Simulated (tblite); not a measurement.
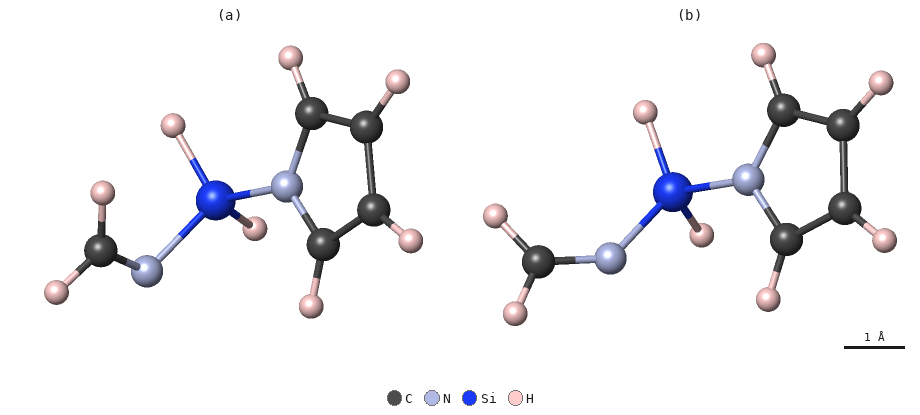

The structure of C5H8N2Si before (left) and after (right) a relaxation, at one scale.

A ball-and-stick model, seen at a tilt.

Theory: GFN2-xTB geometry optimisation, gas phase (tblite). 

Question: Summarise the run.

Answer: An H atom moves most after the best rigid fit: 1.56 Å. Largest moves by element: H 1.56 Å, N 0.54 Å, C 0.47 Å, Si 0.28 Å. Some distances before and after: C–N 1.290 → 1.246 Å, N–Si 1.781 → 1.746 Å, N–Si 1.748 → 1.720 Å, C–C 1.386 → 1.361 Å. Among the angles between lasting bonds that change: C–N–Si 115.9° → 136.3°, N–Si–H 108.3° → 120.1°, N–Si–N 109.1° → 103.2°. Among other motions, torsion angles change about N–Si by about 60°. Over 108 geometry steps the energy falls by 36.1 kJ/mol. Cost: 0.76 s on 1 thread of Arm Neoverse V1, with other jobs on the host.
